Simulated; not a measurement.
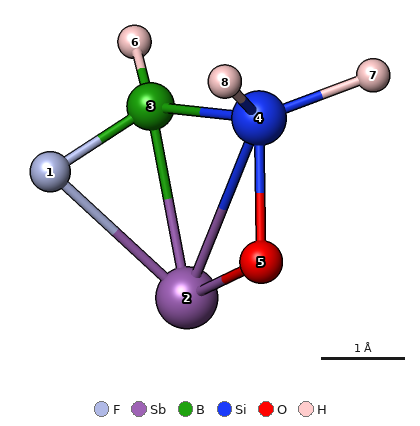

**Figure 1.** The input geometry (ball-and-stick view, seen at a tilt; atoms are numbered from 1 in the order of the input). Sticks mark near contacts.

## Run report: BSiSbH3OF, nudged elastic band

BSiSbH3OF, computed with RKS B3LYP-D4/def2-SVP.

It belongs to a series of runs on one base structure; here: band between the two ends. Figures and captions count atoms from 1; the log counts them from 0 in places.

Input file:
```yaml
crystal:
  periodic: [false, false, false]
  atoms:
    - { symbol: F, position_ang: [-1.297772, 0.087146, 1.432689] }
    - { symbol: Sb, position_ang: [-1.599108, 1.272803, -0.535674] }
    - { symbol: B, position_ang: [0.051549, 0.555982, 0.989719] }
    - { symbol: Si, position_ang: [0.610625, -0.624482, -0.560037] }
    - { symbol: O, position_ang: [-0.806652, -0.284668, -1.50395] }
    - { symbol: H, position_ang: [0.620684, 1.226361, 1.808559] }
    - { symbol: H, position_ang: [1.825823, -0.184208, -1.313013] }
    - { symbol: H, position_ang: [0.68705, -2.106034, -0.373993] }
basis:
  gaussian: { orbitals: def2-SVP }
hamiltonian:
  xc: b3lyp
  dispersion: d4
neb:
  order_check: false
  images: 5
  f_tol: 0.03
  max_iterations: 60
  final_atoms:
    - { symbol: F, position_ang: [-2.11655078, -0.68188783, 0.07972969] }
    - { symbol: Sb, position_ang: [-1.67646897, 0.89258259, 1.28674497] }
    - { symbol: B, position_ang: [0.36585531, 1.06247665, 0.79222612] }
    - { symbol: Si, position_ang: [0.99008868, -0.20965264, -0.48366406] }
    - { symbol: O, position_ang: [0.02787638, -1.34290317, -1.15088068] }
    - { symbol: H, position_ang: [1.06050131, 1.90632224, 1.29487414] }
    - { symbol: H, position_ang: [2.34325431, -0.40884968, -1.06985727] }
    - { symbol: H, position_ang: [-0.90235724, -1.27518815, -0.8048729] }
  initial_path:
    images:
      - { positions_ang: [[-1.297772, 0.087146, 1.432689], [-1.599108, 1.272803, -0.535674], [0.051549, 0.555982, 0.989719], [0.610625, -0.624482, -0.560037], [-0.806652, -0.284668, -1.50395], [0.620684, 1.226361, 1.808559], [1.825823, -0.184208, -1.313013], [0.68705, -2.106034, -0.373993]] }
      - { positions_ang: [[-1.61495535, -0.05061956, 1.34912582], [-1.56516726, 1.16012361, -0.42093038], [0.18694994, 0.66124433, 0.93600704], [0.71164076, -0.6114196, -0.49741536], [-0.75766271, -0.39669812, -1.40538975], [0.76335704, 1.30454282, 1.77516891], [1.87384292, -0.21863583, -1.30389714], [0.49419366, -1.90563766, -0.48836913]] }
      - { positions_ang: [[-1.9321387, -0.18838511, 1.26556264], [-1.53122651, 1.04744422, -0.30618677], [0.32235088, 0.76650666, 0.88229507], [0.81265652, -0.5983572, -0.43479372], [-0.70867342, -0.50872823, -1.3068295], [0.90603007, 1.38272464, 1.74177883], [1.92186283, -0.25306366, -1.29478129], [0.30133733, -1.70524132, -0.60274526]] }
      - { positions_ang: [[-2.24932205, -0.32615067, 1.18199947], [-1.49728577, 0.93476483, -0.19144315], [0.45775183, 0.87176898, 0.82858311], [0.91367228, -0.5852948, -0.37217208], [-0.65968413, -0.62075835, -1.20826926], [1.04870311, 1.46090647, 1.70838874], [1.96988275, -0.28749148, -1.28566543], [0.10848099, -1.50484498, -0.7171214]] }
      - { positions_ang: [[-2.20506496, -0.44472972, 0.81457621], [-1.5570135, 0.92070409, 0.30128622], [0.42711965, 0.93533821, 0.81646411], [0.93914441, -0.46008075, -0.40933608], [-0.43049729, -0.86147329, -1.18913973], [1.05263584, 1.60937839, 1.57055054], [2.09433993, -0.32794422, -1.21372938], [-0.22846509, -1.42829271, -0.7463719]] }
      - { positions_ang: [[-2.16080787, -0.56330877, 0.44715295], [-1.61674124, 0.90664334, 0.79401559], [0.39648748, 0.99890743, 0.80434512], [0.96461655, -0.33486669, -0.44650007], [-0.20131045, -1.10218823, -1.17001021], [1.05656858, 1.75785031, 1.43271234], [2.21879712, -0.36839695, -1.14179332], [-0.56541116, -1.35174043, -0.7756224]] }
      - { positions_ang: [[-2.11655078, -0.68188783, 0.07972969], [-1.67646897, 0.89258259, 1.28674497], [0.36585531, 1.06247665, 0.79222612], [0.99008868, -0.20965264, -0.48366406], [0.02787638, -1.34290317, -1.15088068], [1.06050131, 1.90632224, 1.29487414], [2.34325431, -0.40884968, -1.06985727], [-0.90235724, -1.27518815, -0.8048729]] }
```

Hardware: 2 threads of AMD EPYC (Zen 5), 16 GiB of memory available, shared host.

Command:
```bash
dft run input.yaml --threads 2 --pin off --max-ram 3072MiB --backend cpu --events-out ev --progress --plain --runs-dir out
```

What the program printed:
```
Engine: dft, x86_64-unknown-linux-gnu
Functional definition: B3LYP
  parameter a0 = 0.2
  parameter ax = 0.72
  parameter ac = 0.81
  exchange = (1 - a0 - ax)*slater_x + ax*b88_x + a0*exact_x
  correlation = (1 - ac)*vwn_rpa_c + ac*lyp_c
1145 factors; integrals over basis functions are off by at most 4.4e-4 eV
mean field evaluation 1: about -19891.2061 eV, gradient 6.3e1 eV
mean field evaluation 2: about -19806.5539 eV, gradient 1.7e2 eV
mean field evaluation 4: about -19900.0266 eV, gradient 1.8e1 eV
mean field evaluation 8: about -19900.7296 eV, gradient 5.3e-1 eV
mean field evaluation 16: about -19900.7672 eV, gradient 1.9e-4 eV
mean field -19900.76721640 eV, -731.3397059782 hartree, gradient 3.3e-5 eV, S^2 0.000000; 0 other end points of the search recorded, 0 dependent functions left out
the calculation of the forces begins
reference -19900.76747037 eV, -731.3397153115 hartree; 31, 31 occupied and 70, 70 virtual orbitals, 1145 factors
1147 factors; integrals over basis functions are off by at most 1.2e-3 eV
mean field evaluation 32: about -19900.8683 eV, gradient 1.4e-3 eV
mean field -19900.86833228 eV, -731.3434219181 hartree, gradient 1.2e-5 eV, S^2 0.000000; 0 other end points of the search recorded, 0 dependent functions left out
[... from here on the field's lines of each further geometry are left out, up to the last ...]
NEB iter   1: max|band force component| = 5.973e1 eV/Å  barrier→ = 14.2151 eV  barrier← = 14.3222 eV  Δτ_max = 0.2000 Å  (211 SCF iters)
NEB iter   2: max|band force component| = 9.474e0 eV/Å  barrier→ = 3.6838 eV  barrier← = 3.7908 eV  Δτ_max = 0.1958 Å  (189 SCF iters)
NEB iter   3: max|band force component| = 5.912e0 eV/Å  barrier→ = 3.4178 eV  barrier← = 3.5248 eV  Δτ_max = 0.1763 Å  (178 SCF iters)
NEB iter   4: max|band force component| = 2.322e0 eV/Å  barrier→ = 3.2417 eV  barrier← = 3.3488 eV  Δτ_max = 0.1648 Å  (168 SCF iters)
NEB iter   5: max|band force component| = 1.265e0 eV/Å  barrier→ = 3.1951 eV  barrier← = 3.3022 eV  Δτ_max = 0.1738 Å  (175 SCF iters)
NEB iter   6: max|band force component| = 5.778e-1 eV/Å  barrier→ = 3.2388 eV  barrier← = 3.3458 eV  Δτ_max = 0.0780 Å  (167 SCF iters)
NEB iter   7: max|band force component| = 4.702e-1 eV/Å  barrier→ = 3.1953 eV  barrier← = 3.3023 eV  CI = image 3  Δτ_max = 0.2000 Å  (163 SCF iters)
NEB iter   8: max|band force component| = 7.094e-1 eV/Å  barrier→ = 3.1558 eV  barrier← = 3.2628 eV  CI = image 3  Δτ_max = 0.0983 Å  (176 SCF iters)
NEB iter   9: max|band force component| = 3.006e-1 eV/Å  barrier→ = 3.1436 eV  barrier← = 3.2506 eV  CI = image 3  Δτ_max = 0.0515 Å  (172 SCF iters)
NEB iter  10: max|band force component| = 3.199e-1 eV/Å  barrier→ = 3.1388 eV  barrier← = 3.2458 eV  CI = image 3  Δτ_max = 0.0256 Å  (173 SCF iters)
NEB iter  11: max|band force component| = 1.363e-1 eV/Å  barrier→ = 3.1378 eV  barrier← = 3.2448 eV  CI = image 3  Δτ_max = 0.0130 Å  (167 SCF iters)
NEB iter  12: max|band force component| = 1.548e-1 eV/Å  barrier→ = 3.1373 eV  barrier← = 3.2443 eV  CI = image 3  Δτ_max = 0.0065 Å  (153 SCF iters)
NEB iter  13: max|band force component| = 7.477e-2 eV/Å  barrier→ = 3.1372 eV  barrier← = 3.2442 eV  CI = image 3  Δτ_max = 0.0108 Å  (135 SCF iters)
the calculation of the forces begins
reference -19900.40492856 eV, -731.3263921457 hartree; 31, 31 occupied and 70, 70 virtual orbitals, 1147 factors
1146 factors; integrals over basis functions are off by at most 8.7e-4 eV
mean field evaluation 672: about -19897.6456 eV, gradient 1.3e-4 eV
mean field -19897.64560741 eV, -731.2249889638 hartree, gradient 2.2e-5 eV, S^2 0.000000; 1 other end points of the search recorded, 0 dependent functions left out
the calculation of the forces begins
reference -19897.64584318 eV, -731.2249976281 hartree; 31, 31 occupied and 70, 70 virtual orbitals, 1146 factors
NEB iter  14: max|band force component| = 2.525e-2 eV/Å  barrier→ = 3.1371 eV  barrier← = 3.2441 eV  CI = image 3  Δτ_max = 0.0000 Å  (290 SCF iters)
```

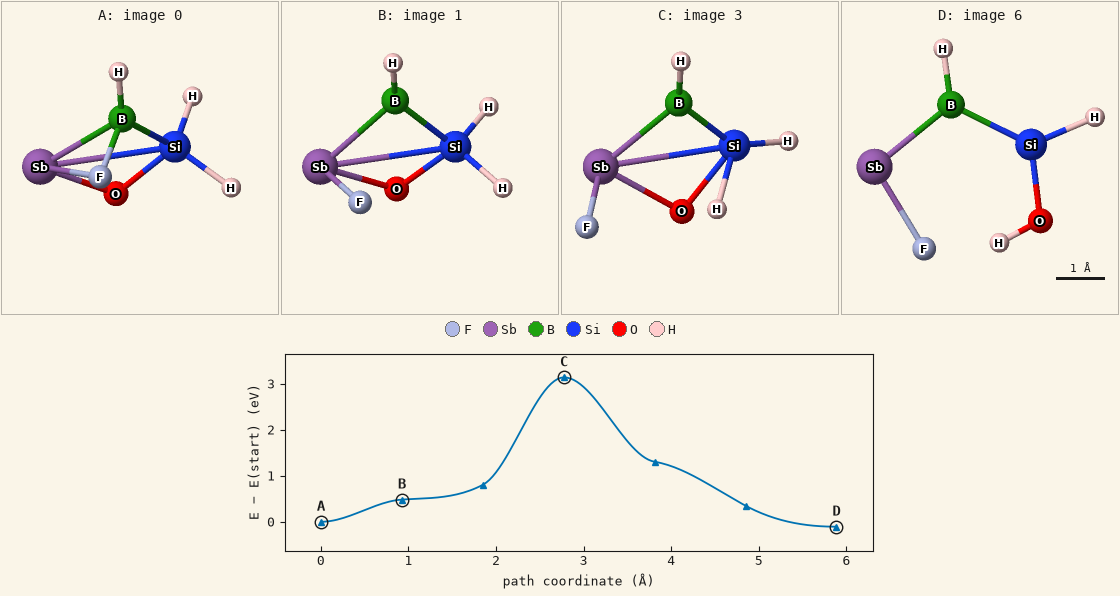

**Figure 2.** Images of the last band (counted from 0; ball-and-stick, seen at a tilt) above the energy along the path; the line is a cubic interpolation that uses the forces. The highest image is number 3, 3.137 eV above the start and 3.244 eV above the end (the climbing image); the end lies 0.107 eV below the start. The path is 5.89 Å long. The band converged in 14 iterations.

```
Total energy: -19898.02699553 eV, -731.2390047187 hartree
Atom 0 at    -2.562417    -0.398610     1.028778 Å, force     0.006133    -0.001205    -0.000785 eV/Å
Atom 1 at    -1.550076     0.843589    -0.085891 Å, force    -0.010471     0.008799    -0.001627 eV/Å
Atom 2 at     0.531038     0.848968     0.833858 Å, force     0.004220    -0.010910    -0.004267 eV/Å
Atom 3 at     1.089545    -0.215249    -0.627697 Å, force    -0.009943     0.000670     0.002560 eV/Å
Atom 4 at    -0.579349    -0.640325    -1.247480 Å, force     0.005356     0.000275    -0.001259 eV/Å
Atom 5 at     1.005241     1.323869     1.825127 Å, force    -0.001235     0.001407     0.001904 eV/Å
Atom 6 at     2.151038    -0.511476    -1.622853 Å, force     0.000484    -0.001703    -0.000628 eV/Å
Atom 7 at     0.007179    -1.307865    -0.159543 Å, force     0.005456     0.002667     0.004100 eV/Å
Dipole moment:     0.270881     0.416751    -0.225645 e Å
this run last wrote the band of iteration 14 to [file]
```

The last band as extended XYZ (Å, eV, eV/Å):
```
8
Properties=species:S:1:pos:R:3:forces:R:3 image=0 energy=-19901.16385
F    -1.2978    0.0871    1.4327   -0.0145  -0.0045   0.0070
Sb   -1.5991    1.2728   -0.5357    0.0008   0.0040  -0.0026
B     0.0515    0.5560    0.9897    0.0086  -0.0088  -0.0128
Si    0.6106   -0.6245   -0.5600   -0.0065   0.0083   0.0023
O    -0.8067   -0.2847   -1.5039    0.0045  -0.0055   0.0015
H     0.6207    1.2264    1.8086    0.0056   0.0075   0.0085
H     1.8258   -0.1842   -1.3130   -0.0002  -0.0019  -0.0026
H     0.6871   -2.1060   -0.3740    0.0019   0.0009  -0.0013
8
Properties=species:S:1:pos:R:3:forces:R:3 image=1 energy=-19900.68218
F    -1.8173   -0.2104    1.2038    0.0837   0.0326   0.0189
Sb   -1.6568    1.1647   -0.2547    0.0015   0.0221  -0.0267
B     0.3369    0.8227    0.8231   -0.0235  -0.0042   0.0011
Si    0.6664   -0.5741   -0.6065   -0.0233  -0.0187   0.0098
O    -0.7402   -0.1590   -1.4767   -0.0080   0.0018  -0.0073
H     0.7656    1.2540    1.8567   -0.0394  -0.0080   0.0055
H     1.8851   -0.3628   -1.4501   -0.0160   0.0159   0.0222
H     0.6525   -1.9921   -0.1513    0.0251  -0.0415  -0.0235
8
Properties=species:S:1:pos:R:3:forces:R:3 image=2 energy=-19900.35936
F    -2.4185   -0.4339    1.0590    0.1802  -0.0143  -0.0358
Sb   -1.6659    0.9781   -0.0758   -0.1747   0.2085  -0.0698
B     0.5084    0.8586    0.8285   -0.0651   0.0397  -0.0062
Si    0.8200   -0.4294   -0.6707   -0.3807  -0.3444  -0.0249
O    -0.6691   -0.1646   -1.4311   -0.0912   0.6773  -0.2836
H     1.0307    1.3132    1.8095   -0.0264   0.0440  -0.0304
H     2.0024   -0.4836   -1.5940   -0.1649  -0.0186   0.1375
H     0.4842   -1.6955    0.0189    0.7227  -0.5923   0.3132
8
Properties=species:S:1:pos:R:3:forces:R:3 image=3 energy=-19898.02676
F    -2.5624   -0.3986    1.0288    0.0061  -0.0012  -0.0008
Sb   -1.5501    0.8436   -0.0859   -0.0105   0.0088  -0.0016
B     0.5310    0.8490    0.8339    0.0042  -0.0109  -0.0043
Si    1.0895   -0.2152   -0.6277   -0.0099   0.0007   0.0026
O    -0.5793   -0.6403   -1.2475    0.0054   0.0003  -0.0013
H     1.0052    1.3239    1.8251   -0.0012   0.0014   0.0019
H     2.1510   -0.5115   -1.6229    0.0005  -0.0017  -0.0006
H     0.0072   -1.3079   -0.1595    0.0055   0.0027   0.0041
8
Properties=species:S:1:pos:R:3:forces:R:3 image=4 energy=-19899.86045
F    -2.3718   -0.7041    0.8352    0.0885  -0.1119  -0.0575
Sb   -1.4762    0.8955    0.0676    0.0439   0.0582   0.0672
B     0.5511    0.9443    0.9238    0.0281   0.0262   0.0343
Si    1.1625   -0.1130   -0.4681    0.0127   0.0274   0.0524
O    -0.3947   -0.7620   -1.1075    0.0674  -0.0212   0.0611
H     1.0320    1.6605    1.7504    0.0427   0.1357  -0.0419
H     2.2116   -0.4314   -1.4749    0.0056   0.0074   0.0477
H    -0.6223   -1.5469   -0.5822   -0.2889  -0.1219  -0.1632
8
Properties=species:S:1:pos:R:3:forces:R:3 image=5 energy=-19900.81517
F    -2.1582   -0.7642    0.4031    0.2769  -0.0383  -0.4798
Sb   -1.6118    1.1645    0.5739   -0.1645   0.3492   0.6457
B     0.4692    0.9061    0.9744   -0.0738  -0.0427   0.0290
Si    1.0242   -0.2199   -0.4489   -0.1755  -0.1482   0.0094
O    -0.0701   -1.2097   -1.1681    0.3803  -0.5700  -0.0583
H     1.0825    1.7397    1.5834    0.1090   0.1220  -0.2560
H     2.2111   -0.2614   -1.3529   -0.0335   0.1688   0.1124
H    -0.8546   -1.4123   -0.6205   -0.3189   0.1591  -0.0024
8
Properties=species:S:1:pos:R:3:forces:R:3 image=6 energy=-19901.27087
F    -2.1166   -0.6819    0.0797   -0.0001   0.0003   0.0009
Sb   -1.6765    0.8926    1.2867    0.0000   0.0008  -0.0007
B     0.3659    1.0625    0.7922   -0.0039  -0.0077  -0.0051
Si    0.9901   -0.2097   -0.4837   -0.0020   0.0014   0.0019
O     0.0279   -1.3429   -1.1509   -0.0026   0.0020   0.0026
H     1.0605    1.9063    1.2949    0.0033   0.0031   0.0024
H     2.3433   -0.4088   -1.0699    0.0003  -0.0001  -0.0009
H    -0.9024   -1.2752   -0.8049    0.0050   0.0002  -0.0012
```

Key numbers:

| quantity | value |
| --- | --- |
| outcome | converged |
| highest image above the start | 3.137 eV |
| highest image above the end | 3.244 eV |
| wall time | 83 s (CPU time 2.7 min) |
| peak memory | 0.27 GiB |

Notes:

Whether the highest image is a saddle point, and of what order, was not checked.
